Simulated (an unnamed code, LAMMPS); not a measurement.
# Glassy 57SiO2-27Al2O3-16BaO (mol %) (149 atoms): a short ab initio trajectory, part 3 of 3

Aim: follow glassy 57SiO2-27Al2O3-16BaO (mol %) (149 atoms) for a short time with forces from DFT, then look at structure and electrons in the last frame.

unnamed code; Kohn-Sham DFT, PBE, PAW (set soft_2), plane waves.

The cell: 25 Si, 24 Al, 7 Ba and 93 O. The quench rate of 25 K/ps far exceeds what a furnace or splat quench reaches. The starting topology of bonds comes from the classical model. Only the Γ point is sampled, in a cell whose shortest periodic width is 13 Å. Spin–orbit coupling is left out.

So far, density (g/cm³): step 4 (distances and neighbours late in the run) 3.04.

### 5. Single point at the last frame

The last frame is solved again with fuller output, to read the electronic structure of a thermally displaced geometry.

The input, input.yaml:

```yaml
crystal:
  lattice:
    - [12.7591, 0.0, 0.0]
    - [0.0, 12.7591, 0.0]
    - [0.0, 0.0, 12.7591]
  atoms:
    - { symbol: Si, position: [0.40532, 0.17625, 0.43184] }
    - { symbol: Si, position: [0.8117, 0.13089, 0.7409] }
    - { symbol: Si, position: [0.16745, 0.42264, 0.315] }
    - { symbol: Si, position: [0.27016, 0.10354, 0.00349] }
    - { symbol: Si, position: [0.88487, 0.41225, 0.57386] }
    - { symbol: Si, position: [0.44441, 0.51115, 0.0219] }
    - { symbol: Si, position: [0.65857, 0.58614, 0.67157] }
    - { symbol: Si, position: [0.02661, 0.57162, 0.18799] }
    - { symbol: Si, position: [0.77379, 0.55927, 0.22497] }
    - { symbol: Si, position: [0.8629, 0.73218, 0.72589] }
    - { symbol: Si, position: [0.08417, 0.29035, 0.5171] }
    - { symbol: Si, position: [0.90057, 0.82314, 0.41049] }
    - { symbol: Si, position: [0.39449, 0.74054, 0.95522] }
    - { symbol: Si, position: [0.04499, 0.46907, 0.96492] }
    - { symbol: Si, position: [0.66552, 0.9662, 0.84744] }
    - { symbol: Si, position: [0.62095, 0.07856, 0.44259] }
    - { symbol: Si, position: [0.64359, 0.55296, 0.42496] }
    - { symbol: Si, position: [0.29389, 0.09822, 0.23262] }
    - { symbol: Si, position: [0.48334, 0.24413, 0.71468] }
    - { symbol: Si, position: [0.8982, 0.2037, 0.0892] }
    - { symbol: Si, position: [0.01401, 0.16956, 0.8751] }
    - { symbol: Si, position: [0.06342, 0.60744, 0.77459] }
    - { symbol: Si, position: [0.11347, 0.99617, 0.73902] }
    - { symbol: Si, position: [0.26534, 0.90513, 0.36234] }
    - { symbol: Si, position: [0.72712, 0.3655, 0.05594] }
    - { symbol: Al, position: [0.27438, 0.36556, 0.92236] }
    - { symbol: Al, position: [0.17644, 0.8085, 0.88106] }
    - { symbol: Al, position: [0.26963, 0.48376, 0.69678] }
    - { symbol: Al, position: [0.0283, 0.61603, 0.51146] }
    - { symbol: Al, position: [0.45917, 0.39893, 0.52447] }
    - { symbol: Al, position: [0.80191, 0.98157, 0.05518] }
    - { symbol: Al, position: [0.92978, 0.82737, 0.96119] }
    [... 111 atom lines left out ...]
    - { symbol: O, position: [0.96976, 0.6622, 0.69794] }
    - { symbol: O, position: [0.81994, 0.82744, 0.63982] }
    - { symbol: O, position: [0.14108, 0.07105, 0.01144] }
    - { symbol: O, position: [0.09494, 0.51079, 0.27412] }
    - { symbol: O, position: [0.37375, 0.86109, 0.41981] }
    - { symbol: O, position: [0.54021, 0.97681, 0.89024] }
kpoints:
  mp_grid: { grid: [1, 1, 1] }
hamiltonian:
  xc: pbe
scf:
  occupations: { method: fixed }
output:
  forces: true
  stress: true
  populations: true
  dos:
    method: { smearing: { sigma: 0.08 } }
    de: 0.1
    projected: { site_lists: { Al: [Al], Ba: [Ba], O: [O], Si: [Si] } }
  eigenvalues: true
  write_density: true
  write_potential: true
  volumetric_format: npy
```

The run is started by

```console
dft run input.yaml --threads 4 --pin off --max-ram 8192MiB --backend cpu --events-out ev --progress --plain --runs-dir out
```

Numbers of over 12 decimals in the logs are rounded to 6 here.

Output:

```text
[...]
Crystal: 149 atoms, lattice volume = 2077.113 Å³
Basis set: ecut = 420 eV, 40651 PW (Γ), exchange–correlation on 180×180×180 points (8 copies of the dense FFT grid, shifted against one another)
Bands: 549, of which v1, the nominal top of the filled ones, is band 400 counted from 1 (399 counted from 0)
Symmetry: 1 space group operations
[...]
k-points: 1
[...]
SCF iter   1: F=—  HF=-123389.090251 eV  |F-HF|=—  |Δ(HF+E_count)|=         —  Δρ=2.12e-3  dr2=1.61e-1  ethr=1.77e-3  ⟨swp⟩=5.0  Hψ=2123  notcnv=0  defer=147
[...]
SCF iter   9: F=-123389.087672 eV  HF=-123389.087672 eV  |F-HF|=4.14e-8  |Δ(HF+E_count)|=   1.79e-7  Δρ=1.87e-6  dr2=7.77e-8  ethr=1.25e-11  ⟨swp⟩=27.0  Hψ=6178  notcnv=0
SCF 1 converged in 9 iterations: F = -123389.087672 eV  dr2 = 7.77e-8
[...]
SCF converged after 9 iterations
Free energy (F): -123389.087672 eV
[...]
Internal energy: -123389.087672 eV  (E = F + TS)
E sigma→0 (E₀):  -123389.087672 eV
Fermi energy:    4.566025 eV
[...]
--- Forces (eV/Å), atoms counted from 1 ---
  atom   1  Si    -2.59383472     0.95057000     1.43207410
  atom   2  Si    -0.31769675     3.20312626     0.83152639
  atom   3  Si     3.42483270    -1.07171681     0.61032484
  atom   4  Si    -1.30455355    -0.27507857    -0.73069108
  atom   5  Si    -1.56436065    -0.50820293     0.61987318
  atom   6  Si     1.58666102    -0.97198875     1.12038536
  atom   7  Si     2.50747828     0.74493772    -2.12299946
  atom   8  Si    -1.33089599     2.55547456    -0.55267880
  atom   9  Si     0.71757907     1.63157881    -1.61400249
  atom  10  Si    -1.05849714     0.04433243     1.17139170
  atom  11  Si    -2.79188325     0.35333709    -3.23717856
  atom  12  Si    -0.36762987    -2.61954050    -0.59833132
  atom  13  Si     0.55096655     0.77369051    -0.61977873
  atom  14  Si    -1.00566206    -0.79176792    -2.25317403
[...]
atom 148  O     -1.90900590     1.29918863    -0.84823635
  atom 149  O      1.38958065     0.09066726     0.48343393
  max |Σ_I F_I| component: 8.73e-5 eV/Å
--- Stress (GPa, compression-positive) ---
       -2.717046      -1.410296       0.035246
       -1.410292       2.060295      -0.451375
        0.035250      -0.451375      -1.450130
  P = ⅓ Tr σ = -0.7023 GPa (-7.023 kbar)
--- Band table (eV) ---
[...]
--- Löwdin populations: 149 sites ---
  site symbol       q [e]
     0     Si      2.2744
     1     Si      2.2503
     2     Si      2.2595
[...]
148      O      6.8981
  spilling = 0.011779 (of n_electrons = 800.000000)
```

It took 51 s on 4 threads of Arm Neoverse V2, shared host; peak memory 3.2 GiB.

The run gave:

```
free energy                                      : -123389.0877 eV
free energy per atom                             : -828.1147 eV/atom
SCF cycles                                       : 9
pressure                                         : -0.7023 GPa
r.m.s. force component                           : 1.229 eV/Å
longest force                                    : 5.054 eV/Å
Fermi energy                                     : 4.566 eV
gap (highest filled to lowest empty level) : 2.867 eV
spilling of the projection                       : 0.01178
```

Neighbours are counted within 2.16 Å (O-Si), 2.33 Å (O-Al), 3.48 Å (O-Ba), the cutoffs taken from the dynamics.

Length of the force by element and coordination:

| element | coordination | atoms | mean length of the force (eV/Å) | spread | least | most |
| --- | --- | --- | --- | --- | --- | --- |
| Al | all | 24 | 1.91 | 1.13 | 0.446 | 4.94 |
| Al | 3 | 2 | 1.50 | 0.176 | 1.33 | 1.68 |
| Al | 4 | 22 | 1.95 | 1.17 | 0.446 | 4.94 |
| Ba | all | 7 | 0.8 | 0.243 | 0.487 | 1.11 |
| Ba | 7 | 1 | 0.561 | 0 | 0.561 | 0.561 |
| Ba | 8 | 4 | 0.804 | 0.265 | 0.487 | 1.11 |
| Ba | 9 | 2 | 0.911 | 0.164 | 0.747 | 1.07 |
| O | all | 93 | 1.77 | 0.900 | 0.431 | 5.05 |
| O | 2 | 36 | 1.58 | 0.879 | 0.463 | 3.55 |
| O | 3 | 49 | 1.89 | 0.930 | 0.431 | 5.05 |
| O | 4 | 8 | 1.88 | 0.634 | 1.10 | 2.84 |
| Si | all | 25 | 2.56 | 0.950 | 1.13 | 4.54 |

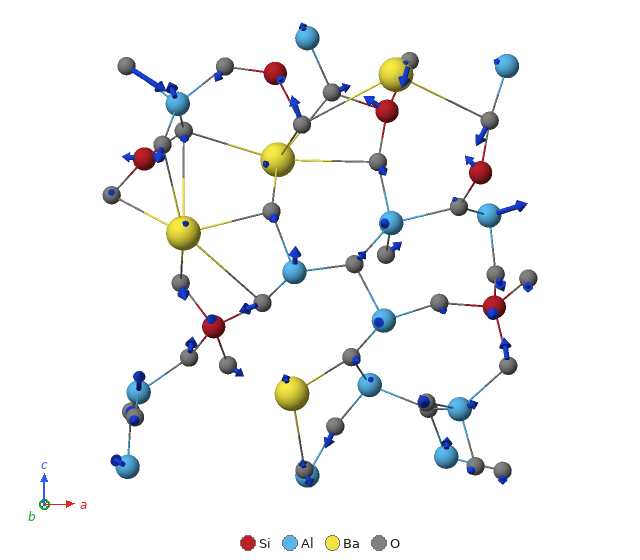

Forces as arrows; the longest in the cell is 5.05 eV/Å. Drawn is a slice 4 Å thick, seen along the normal of the ac plane.

Löwdin charges by element and coordination (they lack the spilled electrons, 0.063 e an atom on average):

| element | coordination | atoms | mean charge (e) | spread | least | most |
| --- | --- | --- | --- | --- | --- | --- |
| Al | all | 24 | 1.33 | 0.0488 | 1.21 | 1.44 |
| Al | 3 | 2 | 1.37 | 0.0655 | 1.31 | 1.44 |
| Al | 4 | 22 | 1.32 | 0.0447 | 1.21 | 1.39 |
| Ba | all | 7 | 1.91 | 0.0229 | 1.88 | 1.95 |
| Ba | 7 | 1 | 1.88 | 0 | 1.88 | 1.88 |
| Ba | 8 | 4 | 1.92 | 0.0189 | 1.90 | 1.95 |
| Ba | 9 | 2 | 1.91 | 0.0186 | 1.89 | 1.93 |
| O | all | 93 | -0.842 | 0.056 | -1.04 | -0.748 |
| O | 2 | 36 | -0.809 | 0.0374 | -0.919 | -0.755 |
| O | 3 | 49 | -0.859 | 0.0566 | -1.04 | -0.748 |
| O | 4 | 8 | -0.88 | 0.0481 | -0.991 | -0.825 |
| Si | all | 25 | 1.70 | 0.0462 | 1.61 | 1.77 |

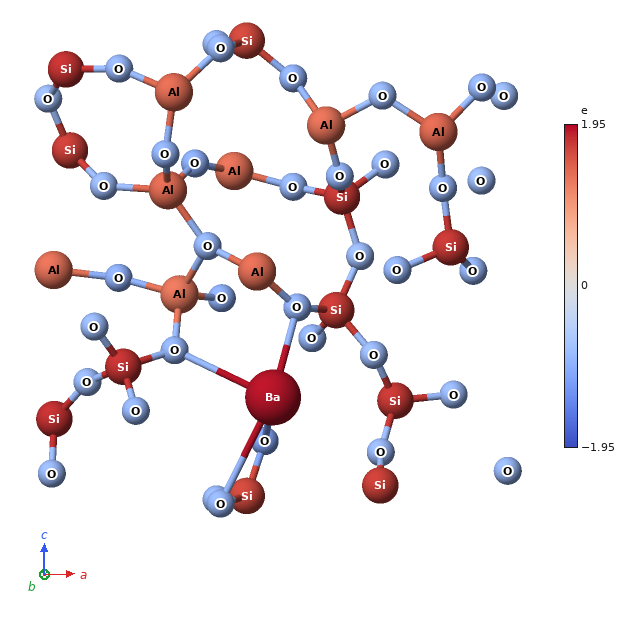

Atoms coloured by Löwdin charge. Drawn is a slice 4 Å thick, seen along the normal of the ac plane. Bonds to atoms that aren't drawn are left out.

Density of states as counts of states in windows of 1 eV (from the Fermi level), total and the larger projections:

| from (eV) | to (eV) | total | O p | Si p | O s | Ba p |
| --- | --- | --- | --- | --- | --- | --- |
| -18 | -17 | 62.1 | 0.5 | 5.5 | 49.6 | 0.1 |
| -17 | -16 | 15.1 | 0.1 | 0.4 | 12.2 | 0.1 |
| -16 | -15 | 2.0 | 0.0 | 0.2 | 1.6 | 0.0 |
| -15 | -13 | 0.0 | 0.0 | 0.0 | 0.0 | 0.0 |
| -13 | -12 | 12.0 | 0.2 | 0.1 | 0.1 | 11.6 |
| -12 | -11 | 12.0 | 0.4 | 0.1 | 0.1 | 11.3 |
| -11 | -10 | 18.0 | 0.9 | 0.1 | 0.2 | 16.5 |
| -10 | -9 | 9.9 | 6.6 | 0.4 | 0.5 | 0.1 |
| -9 | -8 | 16.7 | 11.3 | 0.8 | 0.9 | 0.1 |
| -8 | -7 | 20.8 | 14.7 | 1.3 | 0.9 | 0.1 |
| -7 | -6 | 46.9 | 35.4 | 5.0 | 0.9 | 0.1 |
| -6 | -5 | 58.9 | 45.8 | 5.9 | 1.2 | 0.2 |
| -5 | -4 | 67.8 | 55.5 | 4.2 | 1.9 | 0.2 |
| -4 | -3 | 98.9 | 87.2 | 2.8 | 1.9 | 0.3 |
| -3 | -2 | 108.8 | 100.8 | 1.7 | 1.2 | 0.4 |
| -2 | -1 | 99.8 | 94.7 | 0.9 | 0.7 | 0.3 |
| -1 | 0 | 27.9 | 26.6 | 0.2 | 0.2 | 0.1 |
| 0 | 1 | 1.6 | 1.5 | 0.0 | 0.0 | 0.0 |
| 1 | 2 | 0.0 | 0.0 | 0.0 | 0.0 | 0.0 |
| 2 | 3 | 1.9 | 0.1 | 0.0 | 0.5 | 0.0 |
| 3 | 4 | 3.9 | 0.5 | 0.3 | 0.6 | 0.0 |
| 4 | 5 | 24.7 | 2.2 | 1.8 | 2.3 | 0.0 |

The curve was stored every 0.10 eV, coarse against its broadening of 0.08 eV, so these counts are rough.

With fixed occupations the program's Fermi level is the highest filled level; weight inside the gap is the broadening of levels at its edges.

Between -26 and -18 eV lie 113 more states.

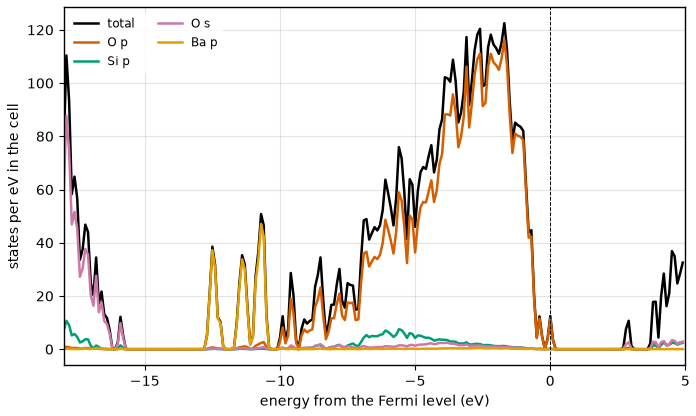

Total and projected density of states, with the broadening of the input.

The levels nearest the highest filled one (over half full), pooled over k-points and spins:

| level less the highest filled one (eV) | occupation |
| --- | --- |
| -0.731 | 2 |
| -0.714 | 2 |
| -0.678 | 2 |
| -0.631 | 2 |
| -0.387 | 2 |
| 0 | 2 |
| 2.87 | 0 |
| 3.83 | 0 |
| 3.88 | 0 |
| 4.13 | 0 |
| 4.17 | 0 |
| 4.24 | 0 |

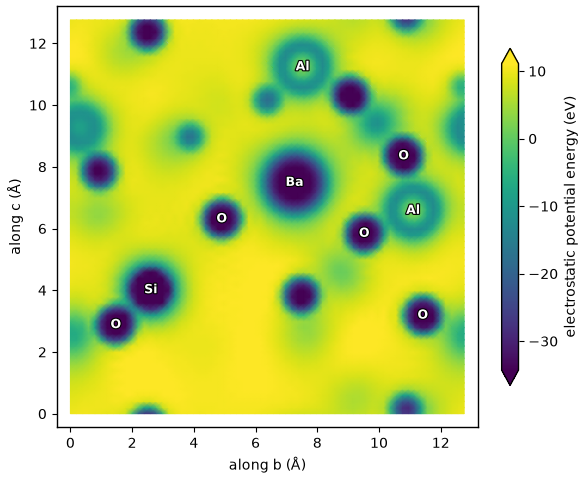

Electrostatic potential energy in the bc plane at fractional x = 0.180, with atoms of Si and Al and Ba and O within 0.2 Å of it. With pseudopotentials it is smooth inside the atoms' cores, unlike the true potential. The map starts off the cell's origin, so that atoms lie inside it.

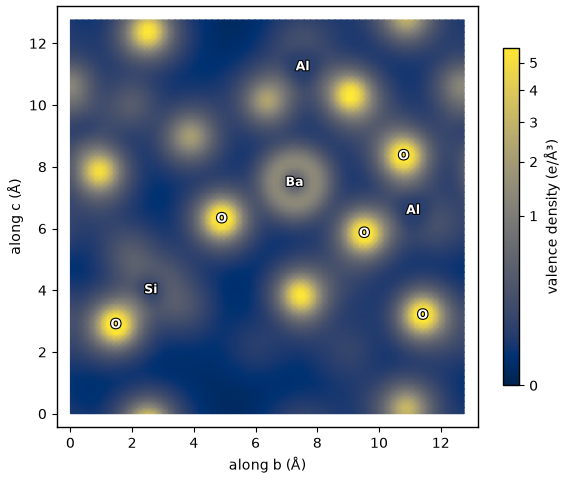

Valence density in the bc plane at fractional x = 0.180, with atoms of Si and Al and Ba and O within 0.2 Å of it. It is the smooth field of the valence electrons, not physical close to the nuclei. The map starts off the cell's origin, so that atoms lie inside it. The colour scale is stretched toward low values.

Mean Löwdin charges: Al +1.33, Ba +1.91, O -0.84, Si +1.70 e (they miss 1.2 % of the electrons, so they add up to more than the cell's charge).

A closer look about Ba50, one of the 7 Ba atoms: 10 atoms, nearest first, numbered in the order of the input, with positions taken from that point.

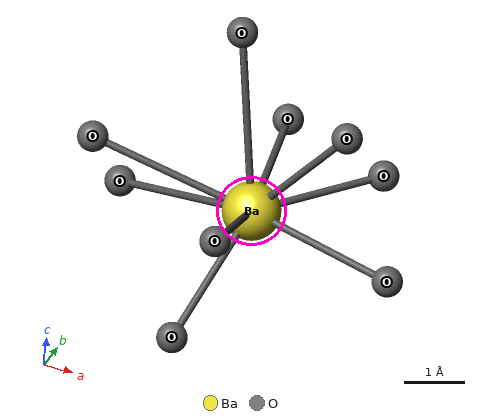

The atoms of the table, within 3.3 Å (arrows a, b, c point along x, y, z); some may hide others; the central atom is ringed.

| atom | x | y | z | distance (Å) | bonds | Löwdin charge (e) | Fx | Fy | Fz (eV/Å) |
| --- | --- | --- | --- | --- | --- | --- | --- | --- | --- |
| Ba50 | 0.00 | 0.00 | 0.00 | 0.00 | 9 | 1.89 | -0.51 | 0.49 | -0.24 |
| O149 | 1.58 | 0.09 | 1.95 | 2.51 | 4 | -0.90 | 1.39 | 0.09 | 0.48 |
| O112 | 1.56 | 2.02 | 0.03 | 2.55 | 3 | -0.99 | -0.33 | 1.45 | -0.41 |
| O115 | -0.35 | -2.36 | -1.30 | 2.72 | 4 | -0.99 | 0.20 | -1.12 | -0.69 |
| O73 | -2.78 | -0.51 | 0.91 | 2.97 | 4 | -0.86 | 0.02 | -0.84 | -0.71 |
| O143 | 2.86 | -0.82 | -0.01 | 2.97 | 3 | -0.83 | 0.49 | -0.86 | -0.88 |
| O70 | -0.67 | 0.64 | 3.04 | 3.18 | 4 | -0.87 | 0.36 | -1.29 | -1.05 |
| O123 | 0.50 | -2.92 | 1.28 | 3.23 | 4 | -0.86 | -0.87 | 0.34 | 2.52 |
| O138 | -0.67 | 3.15 | -0.23 | 3.23 | 3 | -0.83 | -3.22 | -0.13 | -0.83 |
| O65 | -2.88 | 1.22 | -1.06 | 3.30 | 3 | -0.81 | -1.34 | 0.19 | 1.74 |

The column of bonds counts only the pairs O-Si within 2.16 Å, O-Al within 2.33 Å, O-Ba within 3.48 Å; other neighbours, such as metal atoms beside each other in a compound, aren't counted, and periodic images can show an atom twice.

### 6. Outcome

* mean temperature, second half: 820.1 K
* temperature swing, second half: 37.39 K
* mean pressure, second half: -0.574 GPa
* slope of the conserved energy against time, by least squares: 0.2841 meV/atom/ps
* free energy per atom: -828.1147 eV/atom
* pressure: -0.7023 GPa
* r.m.s. force component: 1.229 eV/Å
* gap (highest filled to lowest empty level): 2.867 eV
* wall time of the 2 DFT runs: 27 min

Over the second half of 84 fs the temperature averages 820 K, rising from about 772 to 874 K (means over the first and last quarter of that half). The conserved energy stays within 0.12 meV/atom, peak to peak. The count of bonds goes from 249 in the first frame to 251 in the last, by one set of cutoffs: 5 pairs passed out of them and 7 came within. The run spans 0.08 ps, too short for its means to be equilibrium values. With the cutoffs above, 92 % of Al atoms have 4, 57 % of Ba atoms have 8, 53 % of O atoms have 3 and all Si atoms have 4 bonded neighbours. 85 % of the oxygens bridge two formers (Si and Al) and 3 % are non-bridging; 12 % join three. Between filled and empty levels lie 2.87 eV (at Γ alone); a semilocal functional tends to put such gaps too low. In a disordered cell it changes from sample to sample, and tail or defect levels can set it.

**Limits.** The starting topology of bonds comes from the classical model; in DFT 5 of its 249 bonded pairs passed out of the cutoffs and 7 came within them. The stress is far from hydrostatic: its diagonal is -2.7, 2.1, -1.5 GPa, compression counted positive. The pressure of a single frame lacks the kinetic term, about 0.81 GPa here.

[Logs are printed without paths, hosts, clocks, repeated set-up lines and the standing remarks that a program may print on its own settings, such as how far it seeks lower states.]

[Hosts, paths, dates, database ids (printed as entryN), source tags and the programs' standing remarks are cut or masked in the printed files.]
